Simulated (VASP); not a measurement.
# GaS monolayer and its bilayer, part 5 of 9

What are the lattice, gap and band positions of GaS monolayer, and what does a second sheet change?

VASP 6.6.1, plane waves and PAW; the level of theory is named at each step.

So far, gap on the k-mesh (eV): 2.83 in steps 2, 3 and 5.

## Step 7: With spin-orbit coupling

This step: r2SCAN with rVV10, spin-orbit coupling; plane waves and PAW (Ga, S) (VASP 6.6.1).

For heavy elements spin-orbit coupling shifts the highest filled levels.

File INCAR:

```
SYSTEM = GaS
PREC = Normal
ENCUT = 350
EDIFF = 1E-06
NELM = 120
ISMEAR = 0
SIGMA = 0.03
LREAL = .FALSE.
ALGO = Normal
METAGGA = R2SCAN
LUSE_VDW = .TRUE.
IVDW_NL = 2
BPARAM = 11.95
CPARAM = 0.0093
LASPH = .TRUE.
LNONCOLLINEAR = .TRUE.
MAGMOM = 0 0 0 0 0 0 0 0 0 0 0 0
NBANDS = 30
GGA_COMPAT = .FALSE.
LSORBIT = .TRUE.
LWAVE = .FALSE.
LCHARG = .FALSE.
KPAR = 4
IDIPOL = 3
LDIPOL = .TRUE.
DIPOL = 0.5 0.5 0.5
```

File POSCAR:

```
GaS
1.0
    3.5826026901      0.0000000000      0.0000000000
   -1.7913013451      3.1026249413      0.0000000000
    0.0000000000      0.0000000000     22.0000000000
Ga S
2 2
Direct
    0.3333333333      0.6666666667      0.4446350954
    0.3333333333      0.6666666667      0.5553649046
    0.6666666667      0.3333333333      0.3953855115
    0.6666666667      0.3333333333      0.6046144885
```

File KPOINTS:

```
Automatic mesh
0
Gamma
12 12 1
0 0 0
```

File KPOINTS_OPT:

```
Line mode
14
Line-mode
Reciprocal
  0.00000000   0.00000000   0.00000000 GAMMA
  0.50000000   0.00000000   0.00000000 M

  0.50000000   0.00000000   0.00000000 M
  0.33333333   0.33333333   0.00000000 K

  0.33333333   0.33333333   0.00000000 K
  0.00000000   0.00000000   0.00000000 GAMMA
```

Potentials, in the order of the species: Ga and S (PBE family, release 64).

The run is started by

```bash
> mpirun -np 4 vasp_ncl
```

Output:

```text
[... set-up lines as in an earlier step ...]
 entering main loop
       N       E                     dE             d eps       ncg     rms          rms(c)
Total rVV10 correction in eV:      0.5347879    23.5777878
Total rVV10 correction in eV:      0.5347879    23.5777878
Total rVV10 correction in eV:      0.5347879    23.5777878
Total rVV10 correction in eV:      0.5347879    23.5777878
DAV:   1     0.843502180197E+02    0.84350E+02   -0.47551E+03  1876   0.640E+02
DAV:   2    -0.278434622092E+02   -0.11219E+03   -0.10737E+03  2656   0.152E+02
DAV:   3    -0.439178146716E+02   -0.16074E+02   -0.15898E+02  2410   0.626E+01
DAV:   4    -0.444511980328E+02   -0.53338E+00   -0.53175E+00  2432   0.137E+01
DAV:   5    -0.444661306702E+02   -0.14933E-01   -0.14927E-01  2532   0.235E+00    0.960E+00
Total rVV10 correction in eV:      0.5465303    23.5780741
Total rVV10 correction in eV:      0.5465303    23.5780741
Total rVV10 correction in eV:      0.5465303    23.5780741
Total rVV10 correction in eV:      0.5465303    23.5780741
DAV:   6    -0.414161046095E+02    0.30500E+01   -0.10400E+00  2148   0.673E+00    0.755E+00
Total rVV10 correction in eV:      0.5659838    23.5789744
Total rVV10 correction in eV:      0.5659838    23.5789744
Total rVV10 correction in eV:      0.5659838    23.5789744
Total rVV10 correction in eV:      0.5659838    23.5789744
DAV:   7    -0.414384774322E+02   -0.22373E-01   -0.55361E-01  2336   0.422E+00    0.121E+00
Total rVV10 correction in eV:      0.5625298    23.5787534
Total rVV10 correction in eV:      0.5625298    23.5787534
Total rVV10 correction in eV:      0.5625298    23.5787534
Total rVV10 correction in eV:      0.5625298    23.5787534
DAV:   8    -0.414210726640E+02    0.17405E-01   -0.69525E-02  2182   0.160E+00    0.959E-01
Total rVV10 correction in eV:      0.5641659    23.5787109
Total rVV10 correction in eV:      0.5641659    23.5787109
Total rVV10 correction in eV:      0.5641659    23.5787109
Total rVV10 correction in eV:      0.5641659    23.5787109
DAV:   9    -0.414232116602E+02   -0.21390E-02   -0.66033E-03  2338   0.480E-01    0.289E-01
Total rVV10 correction in eV:      0.5657500    23.5786301
Total rVV10 correction in eV:      0.5657500    23.5786301
Total rVV10 correction in eV:      0.5657500    23.5786301
Total rVV10 correction in eV:      0.5657500    23.5786301
DAV:  10    -0.414239553035E+02   -0.74364E-03   -0.54831E-04  2378   0.173E-01    0.103E-01
Total rVV10 correction in eV:      0.5663130    23.5785237
Total rVV10 correction in eV:      0.5663130    23.5785237
Total rVV10 correction in eV:      0.5663130    23.5785237
Total rVV10 correction in eV:      0.5663130    23.5785237
DAV:  11    -0.414245362900E+02   -0.58099E-03   -0.19376E-04  2472   0.840E-02    0.566E-02
Total rVV10 correction in eV:      0.5672123    23.5783855
Total rVV10 correction in eV:      0.5672123    23.5783855
Total rVV10 correction in eV:      0.5672123    23.5783855
Total rVV10 correction in eV:      0.5672123    23.5783855
DAV:  12    -0.414253288501E+02   -0.79256E-03   -0.19056E-04  2320   0.934E-02    0.217E-02
Total rVV10 correction in eV:      0.5675106    23.5782874
Total rVV10 correction in eV:      0.5675106    23.5782874
Total rVV10 correction in eV:      0.5675106    23.5782874
Total rVV10 correction in eV:      0.5675106    23.5782874
DAV:  13    -0.414256222043E+02   -0.29335E-03   -0.40769E-05  2494   0.428E-02    0.418E-02
Total rVV10 correction in eV:      0.5677172    23.5781378
Total rVV10 correction in eV:      0.5677172    23.5781378
Total rVV10 correction in eV:      0.5677172    23.5781378
Total rVV10 correction in eV:      0.5677172    23.5781378
DAV:  14    -0.414260379787E+02   -0.41577E-03   -0.57463E-05  2354   0.526E-02    0.161E-02
Total rVV10 correction in eV:      0.5678139    23.5779725
Total rVV10 correction in eV:      0.5678139    23.5779725
Total rVV10 correction in eV:      0.5678139    23.5779725
Total rVV10 correction in eV:      0.5678139    23.5779725
DAV:  15    -0.414263652703E+02   -0.32729E-03   -0.81625E-05  2430   0.707E-02    0.184E-02
Total rVV10 correction in eV:      0.5677727    23.5778637
Total rVV10 correction in eV:      0.5677727    23.5778637
Total rVV10 correction in eV:      0.5677727    23.5778637
Total rVV10 correction in eV:      0.5677727    23.5778637
DAV:  16    -0.414264932743E+02   -0.12800E-03   -0.36551E-05  2422   0.590E-02    0.136E-02
Total rVV10 correction in eV:      0.5677759    23.5777961
Total rVV10 correction in eV:      0.5677759    23.5777961
Total rVV10 correction in eV:      0.5677759    23.5777961
Total rVV10 correction in eV:      0.5677759    23.5777961
DAV:  17    -0.414265432047E+02   -0.49930E-04   -0.46472E-05  2280   0.726E-02    0.551E-03
Total rVV10 correction in eV:      0.5677571    23.5777891
Total rVV10 correction in eV:      0.5677571    23.5777891
Total rVV10 correction in eV:      0.5677571    23.5777891
Total rVV10 correction in eV:      0.5677571    23.5777891
DAV:  18    -0.414265520897E+02   -0.88850E-05   -0.32357E-05  2234   0.632E-02    0.280E-03
Total rVV10 correction in eV:      0.5677402    23.5777900
Total rVV10 correction in eV:      0.5677402    23.5777900
Total rVV10 correction in eV:      0.5677402    23.5777900
Total rVV10 correction in eV:      0.5677402    23.5777900
DAV:  19    -0.414265590285E+02   -0.69388E-05   -0.27563E-05  2038   0.548E-02    0.949E-04
Total rVV10 correction in eV:      0.5677262    23.5777921
Total rVV10 correction in eV:      0.5677262    23.5777921
Total rVV10 correction in eV:      0.5677262    23.5777921
Total rVV10 correction in eV:      0.5677262    23.5777921
DAV:  20    -0.414265783637E+02   -0.19335E-04   -0.42238E-05  2040   0.688E-02    0.203E-03
Total rVV10 correction in eV:      0.5677211    23.5777944
Total rVV10 correction in eV:      0.5677211    23.5777944
Total rVV10 correction in eV:      0.5677211    23.5777944
Total rVV10 correction in eV:      0.5677211    23.5777944
DAV:  21    -0.414265822463E+02   -0.38826E-05   -0.46827E-05  1968   0.583E-02    0.223E-03
Total rVV10 correction in eV:      0.5677193    23.5777954
Total rVV10 correction in eV:      0.5677193    23.5777954
Total rVV10 correction in eV:      0.5677193    23.5777954
Total rVV10 correction in eV:      0.5677193    23.5777954
DAV:  22    -0.414265800150E+02    0.22313E-05   -0.96638E-06  2028   0.328E-02    0.188E-03
Total rVV10 correction in eV:      0.5677156    23.5777990
Total rVV10 correction in eV:      0.5677156    23.5777990
Total rVV10 correction in eV:      0.5677156    23.5777990
Total rVV10 correction in eV:      0.5677156    23.5777990
DAV:  23    -0.414265883154E+02   -0.83004E-05   -0.50423E-05  1944   0.639E-02    0.153E-03
Total rVV10 correction in eV:      0.5677141    23.5778020
Total rVV10 correction in eV:      0.5677141    23.5778020
Total rVV10 correction in eV:      0.5677141    23.5778020
Total rVV10 correction in eV:      0.5677141    23.5778020
DAV:  24    -0.414265793325E+02    0.89829E-05   -0.12843E-05  1956   0.410E-02    0.118E-03
Total rVV10 correction in eV:      0.5677137    23.5778024
Total rVV10 correction in eV:      0.5677137    23.5778024
Total rVV10 correction in eV:      0.5677137    23.5778024
Total rVV10 correction in eV:      0.5677137    23.5778024
DAV:  25    -0.414265788297E+02    0.50277E-06   -0.96634E-06  1944   0.357E-02
Total rVV10 correction in eV:      0.5677113    23.5777987
Total rVV10 correction in eV:      0.5677113    23.5777987
Total rVV10 correction in eV:      0.5677113    23.5777987
Total rVV10 correction in eV:      0.5677113    23.5777987
Total rVV10 correction in eV:      0.5677124    23.5778035
Total rVV10 correction in eV:      0.5677124    23.5778035
Total rVV10 correction in eV:      0.5677124    23.5778035
Total rVV10 correction in eV:      0.5677124    23.5778035
   1 F= -.41426579E+02 E0= -.41426579E+02  d E =-.458919E-12  mag=     0.0000    -0.0000     0.0000
 Start KPOINTS_OPT (optional k-point list driver)
k-point batch [1-31\42]
       N       E                     dE             ncg
DAV:   1    -0.988633113654E+03   -0.12799E+05     1860
DAV:   2    -0.450415340230E+04   -0.35155E+04     2740
DAV:   3    -0.496668782634E+04   -0.46253E+03     2264
DAV:   4    -0.498131306098E+04   -0.14625E+02     2480
DAV:   5    -0.498169220813E+04   -0.37915E+00     2420
DAV:   6    -0.498170834061E+04   -0.16132E-01     2602
DAV:   7    -0.498170897411E+04   -0.63350E-03     2456
DAV:   8    -0.498170900969E+04   -0.35584E-04     2490
DAV:   9    -0.498170901075E+04   -0.10603E-05     1694
DAV:  10    -0.498170901086E+04   -0.11059E-06     1582
k-point batch [32-42\42]
       N       E                     dE             ncg
DAV:   1     0.975471993978E+04   -0.23811E+04      684
DAV:   2     0.861294070094E+04   -0.11418E+04      966
DAV:   3     0.844490885074E+04   -0.16803E+03      842
DAV:   4     0.843963692797E+04   -0.52719E+01      952
DAV:   5     0.843950117058E+04   -0.13576E+00      906
DAV:   6     0.843949512712E+04   -0.60435E-02      950
DAV:   7     0.843949496898E+04   -0.15815E-03      906
DAV:   8     0.843949496057E+04   -0.84052E-05      858
DAV:   9     0.843949496008E+04   -0.49359E-06      722
```

It took 4.3 min on 4 MPI ranks of Intel Xeon 6975P-C (Granite Rapids), shared host; peak memory 2.4 GiB.

Parts of OUTCAR (step 7):

```text
   k-points           NKPTS =     31   k-points in BZ     NKDIM =     31   number of bands    NBANDS=     30

   NELECT =      18.0000    total number of electrons

 dipolmoment           0.000000      0.000000     -0.000000 electrons x Angstroem

 E-fermi :  -3.4617

 k-point     1 :       0.0000    0.0000    0.0000
  band No.  band energies     occupation
    ...
     14      -4.4610      1.00000
     15      -4.3858      1.00000
     16      -4.3858      1.00000
     17      -3.6981      1.00000
     18      -3.6980      1.00000
     19      -0.4006      0.00000
     20      -0.4006      0.00000
     21       0.6338      0.00000
     22       0.6338      0.00000
     23       2.1035      0.00000
    ...

  Total        0.0057424      0.0057424     -0.0298962     -0.0000000      0.0000000      0.0000000
  in kB        0.0376228      0.0376228     -0.1958735     -0.0000000      0.0000000      0.0000000
  external PRESSURE =      -0.0402093 kB  Pullay stress =       0.0000000 kB

 POSITION                                       TOTAL-FORCE (eV/Angst)
 -----------------------------------------------------------------------------------
     -0.00000      2.06842      9.78197        -0.000000      0.000000     -0.005092
     -0.00000      2.06842     12.21803        -0.000000      0.000000      0.005092
      1.79130      1.03421      8.69848        -0.000000      0.000000      0.007480
      1.79130      1.03421     13.30152         0.000000      0.000000     -0.007480
 -----------------------------------------------------------------------------------
    total drift:                                0.000005     -0.000015     -0.000000

  FREE ENERGIE OF THE ION-ELECTRON SYSTEM (eV)
  ---------------------------------------------------
  free  energy   TOTEN  =       -41.4265788297 eV

  energy  without entropy=      -41.4265788297  energy(sigma->0) =      -41.42657883

 vacuum level on the upper side and lower side of the slab         2.947         2.947

 Spin-Orbit-Coupling matrix elements
 Ion:    1  E_soc:     -0.0044844
 Ion:    2  E_soc:     -0.0044844
 Ion:    3  E_soc:     -0.0017633
 Ion:    4  E_soc:     -0.0017633

[... 6 parts as in an earlier step ...]

[... 9 further parts left out ...]
```

This step gave:

```yaml
electronic_cycles: 25
free_energy_toten: -41.43 eV
fermi_energy: -3.462 eV
least_gap_on_mesh_and_path: 2.827 eV
least_direct_gap_on_mesh_and_path: 3.297 eV
dipole_moment: 0, 0, 0 e·Å
```

On-site spin-orbit energy by atom:

| atom | on-site spin-orbit energy (eV) |
| --- | --- |
| Ga1 | -0.0045 |
| Ga2 | -0.0045 |
| S3 | -0.0018 |
| S4 | -0.0018 |

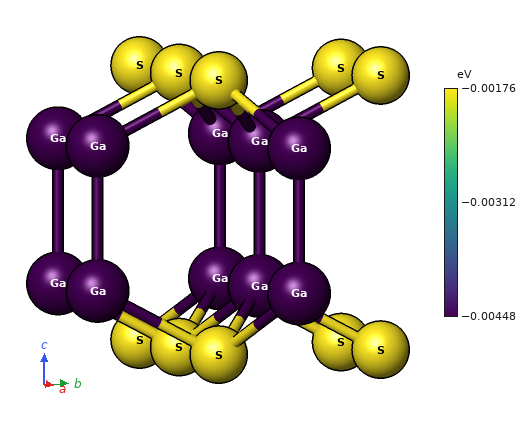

Atoms coloured by on-site spin-orbit energy. 2×1×1 cells are drawn. Some periodic images of atoms are drawn too.

The electronic bands at the labelled points (eV, zero at the valence-band top; v1 is the highest filled band, c1 the lowest empty one):

| point | v4 | v3 | v2 | v1 | c1 | c2 | c3 | c4 |
| --- | --- | --- | --- | --- | --- | --- | --- | --- |
| Γ | -0.79 | -0.79 | -0.10 | -0.10 | 3.20 | 3.20 | 4.23 | 4.23 |
| M | -1.92 | -1.92 | -1.27 | -1.27 | 2.83 | 2.83 | 3.24 | 3.24 |
| K | -1.67 | -1.65 | -1.44 | -1.42 | 2.97 | 2.99 | 4.41 | 4.43 |
| Γ | -0.79 | -0.79 | -0.10 | -0.10 | 3.20 | 3.20 | 4.23 | 4.23 |

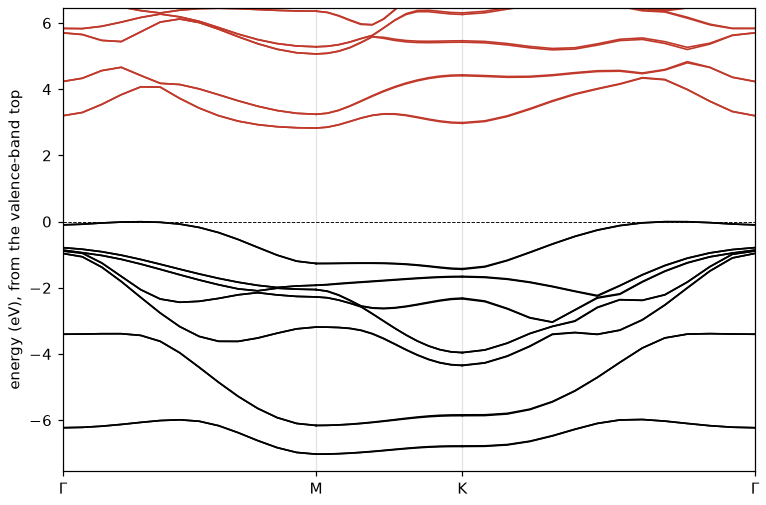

Electronic bands along the path; lines of filled and empty bands in two colours.

(Continued in part 6 of 9.)

[Lines on the potential files, build, host, timing and source positions are cut from VASP's logs without a mark.]

[Logs are printed without paths, hosts, clocks, repeated set-up lines and the standing remarks that a program may print on its own settings, such as how far it seeks lower states.]

[Hosts, paths, dates, database ids (printed as entryN), source tags and the programs' standing remarks are cut or masked in the printed files.]

[Runs that stopped without an error message from VASP are left out.]

[In band tables of VASP the shares of atoms and orbitals are scaled to a sum of 1 inside the atoms' spheres.]
